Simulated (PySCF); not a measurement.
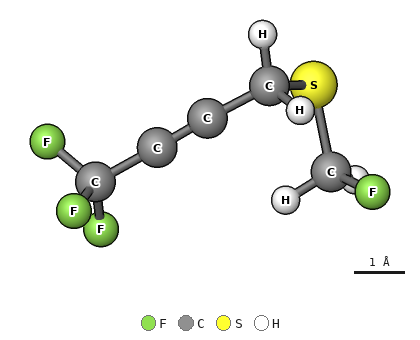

*The structure (ball-and-stick view, seen at a tilt).*

Bond lengths as drawn: C–C 1.20 to 1.45 Å, C–F 1.34 to 1.36 Å, C–H 1.09 Å and C–S 1.81 to 1.84 Å.

**NMR shielding calculation, with input and output: C₅H₄F₄S**

System: C₅H₄F₄S, SMILES FCSCC#CC(F)(F)F.
Method: GIAO HF/pcSseg-1 NMR shielding, non-relativistic, gas phase (PySCF 2.14.0).

The geometry comes from this level: GFN2-xTB. Figures and captions count atoms from 1; the log counts them from 0 in places.

## The program's output
```
final grid: 135696 points
cycle   1  E = -986.4820665927  dE =  2.174e+00  |g| = 1.131e+00  |ddm| = 3.726e+00
cycle   2  E = -986.6956133816  dE = -2.135e-01  |g| = 6.738e-01  |ddm| = 1.273e+00
cycle   3  E = -986.7680290074  dE = -7.242e-02  |g| = 9.197e-02  |ddm| = 4.496e-01
cycle   4  E = -986.7706201102  dE = -2.591e-03  |g| = 3.785e-02  |ddm| = 1.482e-01
cycle   5  E = -986.7710401334  dE = -4.200e-04  |g| = 1.332e-02  |ddm| = 5.495e-02
cycle   6  E = -986.7710920154  dE = -5.188e-05  |g| = 3.638e-03  |ddm| = 1.574e-02
cycle   7  E = -986.7710990218  dE = -7.006e-06  |g| = 1.055e-03  |ddm| = 7.686e-03
cycle   8  E = -986.7710996268  dE = -6.050e-07  |g| = 3.463e-04  |ddm| = 2.113e-03
cycle   9  E = -986.7710997272  dE = -1.004e-07  |g| = 1.386e-04  |ddm| = 8.210e-04
cycle  10  E = -986.7710997512  dE = -2.396e-08  |g| = 7.371e-05  |ddm| = 3.637e-04
cycle  11  E = -986.7710997588  dE = -7.595e-09  |g| = 3.645e-05  |ddm| = 2.052e-04
cycle  12  E = -986.7710997609  dE = -2.108e-09  |g| = 1.356e-05  |ddm| = 1.210e-04
cycle  13  E = -986.7710997611  dE = -2.465e-10  |g| = 4.896e-06  |ddm| = 4.123e-05
converged SCF energy = -986.7710997611

GIAO shielding tensors (ppm)
atom      isotropic    diamagn.    paramagn.     s11        s22        s33       span
  0 F      430.842     473.577     -42.735    373.465    429.922    489.139    115.674
  1 C      115.148     243.990    -128.842     77.812    104.807    162.825     85.013
  2 S      477.241    1053.690    -576.449    307.831    472.948    650.944    343.113
  3 C      178.787     247.543     -68.756    165.387    181.805    189.168     23.781
  4 C       99.517     263.200    -163.683      5.997     23.695    268.858    262.861
  5 C      117.694     256.904    -139.210     34.410     42.919    275.753    241.343
  6 C       86.328     242.739    -156.411     85.173     86.692     87.119      1.945
  7 F      275.710     471.459    -195.749    188.045    259.718    379.367    191.323
  8 F      276.424     474.889    -198.465    189.204    259.876    380.191    190.987
  9 F      277.124     470.909    -193.785    189.812    261.696    379.866    190.054
 10 H       26.433      29.801      -3.368     21.456     27.273     30.570      9.114
 11 H       26.795      28.130      -1.335     21.600     26.141     32.643     11.043
 12 H       29.178      28.252       0.927     22.433     27.281     37.821     15.388
 13 H       28.528      28.752      -0.224     22.797     27.564     35.224     12.427
```

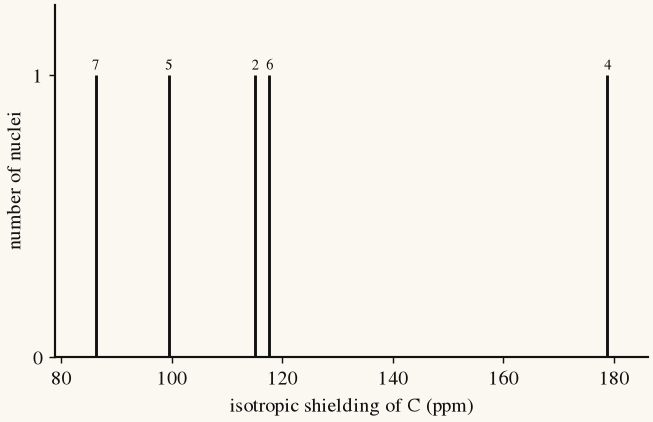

*Isotropic shieldings of the carbon nuclei in this fixed geometry, labelled by atom number; shielding grows to the right, so chemical shift grows to the left.*

The least shielded is C7 (86.3 ppm), the most shielded C4 (178.8 ppm).

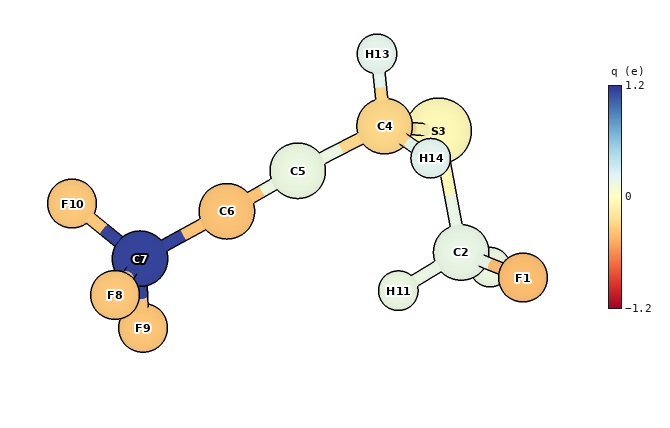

*Mulliken charges, as the colour of each atom (ball-and-stick view, seen at a tilt; atoms are numbered from 1 in the order of the input; Mulliken charges depend strongly on the basis).*

By element: F −0.40 to −0.35, C −0.37 to +1.14, S −0.04 and H +0.15 to +0.20 e.

This output came from the following input.

## The input
```
{"job": {"kind": "nmr", "xc": "HF", "basis": "pcSseg-1", "pop": true}, "charge": 0, "multiplicity": 1}
F      2.893856     1.083728    -0.180363
C      2.310126    -0.060489    -0.631682
S      1.199942     0.274882    -2.024912
C     -0.052592     1.292642    -1.139820
C     -0.789953     0.489561    -0.212030
C     -1.334037    -0.254331     0.558040
C     -2.030713    -1.121568     1.493392
F     -2.493707    -0.449619     2.559062
F     -1.226450    -2.089441     1.966708
F     -3.083462    -1.734035     0.931819
H      1.749322    -0.502201     0.196397
H      3.094503    -0.727691    -0.993819
H     -0.707717     1.693245    -1.913077
H      0.470205     2.104846    -0.631883
```

The first line tells a small driver script what to run in PySCF; the rest is the geometry in Å.

Command:
```bash
OMP_NUM_THREADS=1 python <driver script> task.json out
```

## Summary

| quantity | value |
| --- | --- |
| outcome | converged |
| total energy | −986.771100 hartree |
| HOMO | −10.52 eV |
| LUMO | 3.07 eV |
| dipole moment | 1.92 D |
| isotropic shielding, F | 275.7 to 430.8 ppm |
| isotropic shielding, C | 86.3 to 178.8 ppm |
| isotropic shielding, S | 477.2 ppm |
| isotropic shielding, H | 26.4 to 29.2 ppm |
| hardware | 1 CPU thread, shared host |
| wall time | 16 s |
| peak memory | 0.89 GiB |

Settings chosen away from the usual ones: HF/pcSseg-1.

Hardware used: one thread of Arm Neoverse V2. The machine was shared with other jobs.
